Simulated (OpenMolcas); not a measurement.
# A workflow on C3H4AlF (SMILES C#[C][Al]([CH3])[F])

We compute a single-point energy (HF/ANO-R0), then a single-point energy (CASSCF(2,2)/ANO-R1), then the energy along one coordinate (CASPT2(2,2)/ANO-R1), then an energy scan (SC-NEVPT2(2,2)/ANO-R1), then an energy scan (MC-PDFT[tPBE](2,2)/ANO-R1) of C3H4AlF. 

Program for the calculation: OpenMolcas 26.06.

## 1. The molecule

C3H4AlF has 9 atoms, charge 0, and is taken as a singlet. SMILES: `C#[C][Al]([CH3])[F]`. The shape is that of a PBE0-D4/def2-TZVP optimisation.

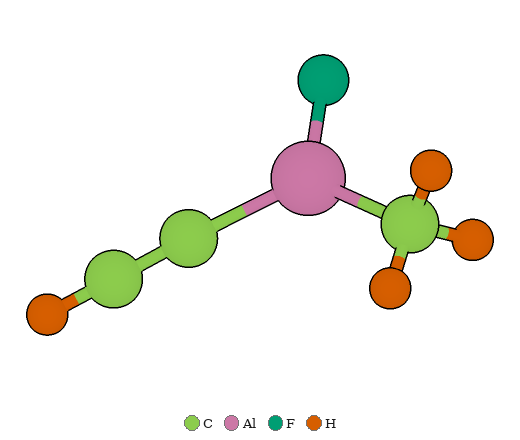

Viewed from a chosen angle; carbon green, aluminium pink, fluorine teal, hydrogen orange.

## 2. A single-point energy at HF/ANO-R0 (sfX2C) (run 1)

The input, coord.xyz:

```xyz
9

C      0.214800     2.769900     0.344200
C      0.305500     1.631300    -0.055000
Al     0.406600    -0.178300    -0.626600
C     -0.438400    -1.662200     0.274100
F      1.286200    -0.460300    -1.993400
H      0.139200     3.776200     0.690400
H     -1.159600    -2.156900    -0.383600
H      0.298900    -2.419800     0.555700
H     -0.964600    -1.346100     1.177300
```

The input, step1.input:

```
&GATEWAY
 Coord=coord.xyz
 Basis=ANO-R0
 Group=NoSym

&SEWARD

&SCF
 PrOrbitals=0

&LOCALISATION
 Occupied
 Freeze
 Pipek-Mezey

&LOCALISATION
 FileOrb=$Project.LocOrb
 Virtual
 Pipek-Mezey
```

On the command line:

```console
$ export MOLCAS_MEM=1860
$ pymolcas step1.input > step1.log
```

The log of the run:

```text
--- Start Module: gateway ---
[...]
--- Stop Module: gateway /rc=_RC_ALL_IS_WELL_ ---
[...]
      Basis functions           33
[...]
       Convergence after  13 Iterations
[...]
::    Total SCF energy                               -457.3393593282
[...]
      Total spin, S                                     0.0000000000
[...]
      Total electronic charge=   44.000000
      Total            charge=   -0.000000
[...]
      Dipole Moment (debye):
      Origin of the operator (angstrom)=    0.4033    0.1994   -0.5344
                   X= -1.6959E-01               Y=  3.8398E-01               Z=  3.4309E-01           Total=  5.4214E-01
      Quadrupole Moment (debye*angstrom):
[...]
--- Start Module: localisation ---
[...]
--- Stop Module: localisation /rc=_RC_ALL_IS_WELL_ ---
--- Start Module: localisation ---
[...]
--- Stop Module: localisation /rc=_RC_ALL_IS_WELL_ ---
[...]
```

Wall time 3.9 s (1 thread of Intel Xeon 6975P-C (Granite Rapids), shared host); peak memory 0.38 GiB.

## 3. The energy at CASSCF(2,2)/ANO-R1 (sfX2C, RICD fitting) (run 2)

coord.xyz is that of step 2.

The input, step2.inp:

```
* C3H4AlF CASSCF
>>> EXPORT MOLCAS_PRINT=2

&GATEWAY
 Coord = coord.xyz
 Basis = ANO-R0
 Group = NoSym

&SEWARD

&RASSCF
 FileOrb = $CurrDir/step1.LocOrb
 Alter = 2
 1 13 22
 1 23 26
 Spin = 1
 Nactel = 2 0 0
 Inactive = 21
 Ras2 = 2
 OrbListing = Nothing
>>> COPY $Project.RunFile RUNFIL1
>>> COPY $Project.RasOrb INPORB

&GATEWAY
 Coord = coord.xyz
 Basis = ANO-R1
 Group = NoSym
 RICD

&SEWARD
>>> COPY $Project.RunFile RUNFIL2

&EXPBAS

&RASSCF
 FileOrb = $Project.ExpOrb
 Spin = 1
 Nactel = 2 0 0
 Inactive = 21
 Ras2 = 2
 OrbListing = Nothing
 OrbAppear = Compact
```

On the command line:

```console
$ export MOLCAS_MEM=1860
$ pymolcas step2.inp > step2.log
```

The log of the run:

```text
--- Start Module: gateway ---
[...]
      Basis functions           33
[...]
      Number of active orbitals                  2
[...]
      Spin quantum number                      0.0
[...]
      Active orbitals                            2
[...]
      Number of CSFs                             3
[...]
      Number of root(s) required                 1
[...]
      Convergence after 12 iterations
[...]
      printout of CI-coefficients larger than  0.05 for root  1
      energy=    -457.348793
      conf/sym  11     Coeff  Weight
             1  20   0.99661 0.99322
             3  02  -0.08232 0.00678
      Natural orbitals and occupation numbers for root  1
      sym 1:   1.986447   0.013553
      ************************************************************************************************************************
      *                                                    Final results                                                     *
[...]
::    RASSCF root number  1 Total energy:   -457.34879293
[...]
      Basis functions           94
[...]
      Convergence after 14 iterations
[...]
      Natural orbitals and occupation numbers for root  1
      sym 1:   1.985179   0.014821
      ************************************************************************************************************************
      *                                                    Final results                                                     *
[...]
::    RASSCF root number  1 Total energy:   -457.94856282
[...]
      Total electronic charge=   44.000000
      Total            charge=   -0.000000
[...]
      Dipole Moment (debye):
      Origin of the operator (angstrom)=    0.4033    0.1994   -0.5344
                   X= -1.2522E+00               Y=  3.7963E-01               Z=  1.9391E+00           Total=  2.3393E+00
      Quadrupole Moment (debye*angstrom):
[...]
```

Wall time 12 s (1 thread of Intel Xeon 6975P-C (Granite Rapids), shared host); peak memory 0.38 GiB.

## 4. The energy along one coordinate at CASPT2(2,2)/ANO-R1 (sfX2C, RICD fitting, ipea shift 0.25 Eh, pt2 variant SS) (run 3)

The input, step3.inp:

```
>>> EXPORT MOLCAS_PRINT=2
>>> COPY $CurrDir/step2.RasOrb $Project.RasOrb
>>> ForEach K in (1, 2, 3, 4, 5, 6, 7, 8, 9)
&GATEWAY
Coord
$CurrDir/point$K.xyz
Basis
ANO-R1
Group
NoSym
RICD
&SEWARD
&RASSCF
FileOrb
$Project.RasOrb
Spin
1
Nactel
2 0 0
Inactive
21
Ras2
2
OrbListing
Nothing
OrbAppear
Compact
&CASPT2
Imaginary
0.2
Frozen
9
>>> EndDo
```

On the command line:

```console
$ export MOLCAS_MEM=1860
$ pymolcas step3.inp > step3.log
```

The log of the run:

```text
[...]
      Basis functions           94
[...]
      Number of active orbitals                  2
[...]
      Spin quantum number                      0.0
[...]
      Active orbitals                            2
[...]
      Number of CSFs                             3
[...]
      Number of root(s) required                 1
[...]
      Convergence after 13 iterations
[...]
      printout of CI-coefficients larger than  0.05 for root  1
      energy=    -457.936557
      conf/sym  11     Coeff  Weight
             1  20   0.99744 0.99488
             3  02  -0.07156 0.00512
      Natural orbitals and occupation numbers for root  1
      sym 1:   1.989757   0.010243
      ************************************************************************************************************************
      *                                                    Final results                                                     *
[...]
::    RASSCF root number  1 Total energy:   -457.93655718
[...]
::    CASPT2 Root  1     Total energy:   -458.56522391
[...]
      Convergence after 11 iterations
[...]
      Natural orbitals and occupation numbers for root  1
      sym 1:   1.985172   0.014828
      ************************************************************************************************************************
      *                                                    Final results                                                     *
[...]
      Convergence after 10 iterations
[...]
      Convergence after 10 iterations
[...]
      Convergence after 13 iterations
[...]
::    RASSCF root number  1 Total energy:   -457.75790492
[...]
::    CASPT2 Root  1     Total energy:   -458.37850794
[...]
      Convergence after 12 iterations
[...]
::    RASSCF root number  1 Total energy:   -457.74719369
[...]
      Reference weight:           0.81982
[...]
::    CASPT2 Root  1     Total energy:   -458.36538613
[...]
```

It took 79 s on 1 thread of Intel Xeon 6975P-C (Granite Rapids), shared host; peak memory 0.086 GiB.

The scan, from its lowest point:

```csv
H6–C1 (Å),energy (kJ/mol)
0.960,30.2
1.067,0.0
1.174,16.2
1.334,82.4
1.547,195.2
1.814,326.6
2.134,440.8
2.560,520.4
3.201,554.9
```

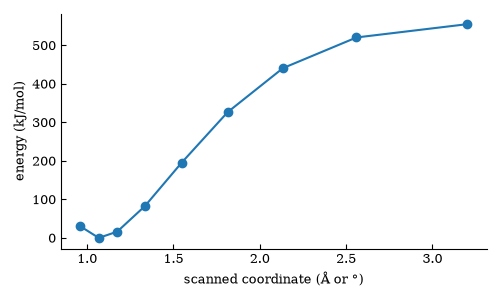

Energy along the scan.

## 5. An energy scan at SC-NEVPT2(2,2)/ANO-R1 (sfX2C, RICD fitting, pt2 variant SC-NEVPT2) (run 4)

The input, step4.input:

```
>>> COPY $CurrDir/step2.RasOrb $Project.RasOrb
>>> ForEach K in (1, 2, 3, 4, 5, 6, 7, 8, 9)
&GATEWAY
COORD = $CurrDir/point$K.xyz
BASIS = ANO-R1
GROUP = NoSym
RICD
&SEWARD
&RASSCF
FILEORB = $Project.RasOrb
SPIN = 1
NACTEL = 2 0 0
INACTIVE = 21
RAS2 = 2
ORBLISTING = Nothing
ORBAPPEAR = Compact
&CASPT2
SC-NEVPT2
FROZEN = 9
>>> EndDo
```

On the command line:

```console
$ export MOLCAS_MEM=1860
$ pymolcas step4.input > step4.log
```

The log of the run:

```text
--- Start Module: gateway ---
[...]
      Basis functions           94
[...]
      Number of active orbitals                  2
[...]
      Spin quantum number                      0.0
[...]
      Active orbitals                            2
[...]
      Number of CSFs                             3
[...]
      Number of root(s) required                 1
[...]
      Convergence after 13 iterations
[...]
      printout of CI-coefficients larger than  0.05 for root  1
      energy=    -457.936557
      conf/sym  11     Coeff  Weight
             1  20   0.99744 0.99488
             3  02  -0.07156 0.00512
      Natural orbitals and occupation numbers for root  1
      sym 1:   1.989757   0.010243
      ************************************************************************************************************************
      *                                                    Final results                                                     *
[...]
::    RASSCF root number  1 Total energy:   -457.93655718
[...]
::    SC-NEVPT2 Root  1     Total energy:   -458.56148729
[...]
      Convergence after 11 iterations
[...]
      Natural orbitals and occupation numbers for root  1
      sym 1:   1.985172   0.014828
      ************************************************************************************************************************
      *                                                    Final results                                                     *
[...]
      Convergence after 10 iterations
[...]
      Convergence after 10 iterations
[...]
      Convergence after 13 iterations
[...]
::    RASSCF root number  1 Total energy:   -457.75790492
[...]
::    SC-NEVPT2 Root  1     Total energy:   -458.37483824
[...]
      Convergence after 12 iterations
[...]
::    RASSCF root number  1 Total energy:   -457.74719369
[...]
::    SC-NEVPT2 Root  1     Total energy:   -458.36195486
[...]
```

Wall time 72 s (1 thread of Intel Xeon 6975P-C (Granite Rapids), shared host); peak memory 0.087 GiB.

The scan, from its lowest point:

```csv
H6–C1 (Å),energy (kJ/mol)
0.960,31.6
1.067,0.0
1.174,14.9
1.334,79.6
1.547,191.3
1.814,323.4
2.134,440.2
2.560,521.6
3.201,555.4
```

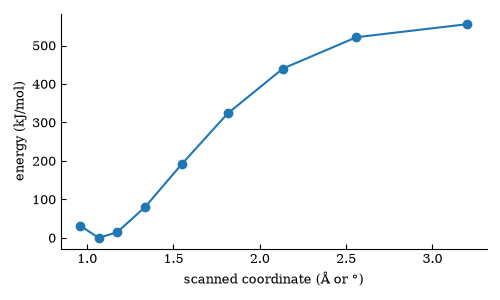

Energy along the scan.

## 6. An energy scan at MC-PDFT[tPBE](2,2)/ANO-R1 (sfX2C, RICD fitting) (run 5)

The input, step5.inp:

```
* C3H4AlF MC-PDFT
>>> EXPORT MOLCAS_PRINT=2
>>> COPY $CurrDir/step2.RasOrb $Project.RasOrb
>>> ForEach K in (1, 2, 3, 4, 5, 6, 7, 8, 9)

&GATEWAY
  COORD=$CurrDir/point$K.xyz
  BASIS=ANO-R1
  GROUP=NoSym
  RICD

&SEWARD

&RASSCF
  FILEORB=$Project.RasOrb
  SPIN=1
  NACTEL=2 0 0
  INACTIVE=21
  RAS2=2
  ORBLISTING=Nothing
  ORBAPPEAR=Compact

&MCPDFT
  KSDFT=T:PBE
>>> EndDo
```

On the command line:

```console
$ export MOLCAS_MEM=1860
$ pymolcas step5.inp > step5.log
```

The log of the run:

```text
--- Start Module: gateway ---
[...]
      Basis functions           94
[...]
      Number of active orbitals                  2
[...]
      Spin quantum number                      0.0
[...]
      Active orbitals                            2
[...]
      Number of CSFs                             3
[...]
      Number of root(s) required                 1
[...]
      Convergence after 13 iterations
[...]
      printout of CI-coefficients larger than  0.05 for root  1
      energy=    -457.936557
      conf/sym  11     Coeff  Weight
             1  20   0.99744 0.99488
             3  02  -0.07156 0.00512
      Natural orbitals and occupation numbers for root  1
      sym 1:   1.989757   0.010243
      ************************************************************************************************************************
      *                                                    Final results                                                     *
[...]
::    RASSCF root number  1 Total energy:   -457.93655718
[...]
::    MCPDFT root number  1 Total energy:   -459.19283157
[...]
      Convergence after 11 iterations
[...]
      Natural orbitals and occupation numbers for root  1
      sym 1:   1.985172   0.014828
      ************************************************************************************************************************
      *                                                    Final results                                                     *
[...]
      Convergence after 10 iterations
[...]
      Convergence after 10 iterations
[...]
      Convergence after 13 iterations
[...]
::    RASSCF root number  1 Total energy:   -457.75790492
[...]
::    MCPDFT root number  1 Total energy:   -458.99691109
[...]
      Convergence after 12 iterations
[...]
::    RASSCF root number  1 Total energy:   -457.74719369
[...]
::    MCPDFT root number  1 Total energy:   -458.98168502
[...]
```

It took 68 s on 1 thread of Intel Xeon 6975P-C (Granite Rapids), shared host; peak memory 0.086 GiB.

The scan, from its lowest point:

```csv
H6–C1 (Å),energy (kJ/mol)
0.960,31.0
1.067,0.0
1.174,15.1
1.334,79.8
1.547,192.4
1.814,327.8
2.134,452.4
2.560,545.4
3.201,585.4
```

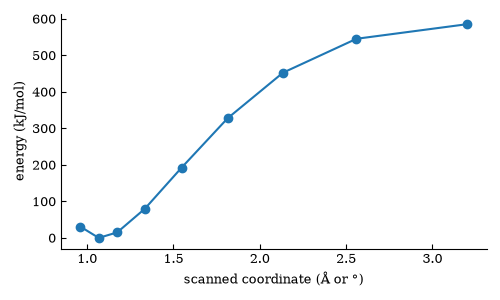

Energy along the scan.

## 7. Outcome

| quantity | value |
| --- | --- |
| run 1, HF/ANO-R0: total energy | -457.33936 Eh |
| run 1, HF/ANO-R0: dipole moment | 0.54 D |
| run 1, HF/ANO-R0: HOMO energy | -11.62 eV |
| run 1, HF/ANO-R0: LUMO energy | 1.76 eV |
| run 1, HF/ANO-R0: HOMO–LUMO gap | 13.38 eV |
| run 2, CASSCF(2,2)/ANO-R1: total energy | -457.94856 Eh |
| run 2, CASSCF(2,2)/ANO-R1: dipole moment (CASSCF density) | 2.34 D |
| run 3, CASPT2(2,2)/ANO-R1: lowest energy of the scan | -458.57672 Eh |
| run 4, SC-NEVPT2(2,2)/ANO-R1: lowest energy of the scan | -458.57351 Eh |
| run 5, MC-PDFT[tPBE](2,2)/ANO-R1: lowest energy of the scan | -459.20464 Eh |
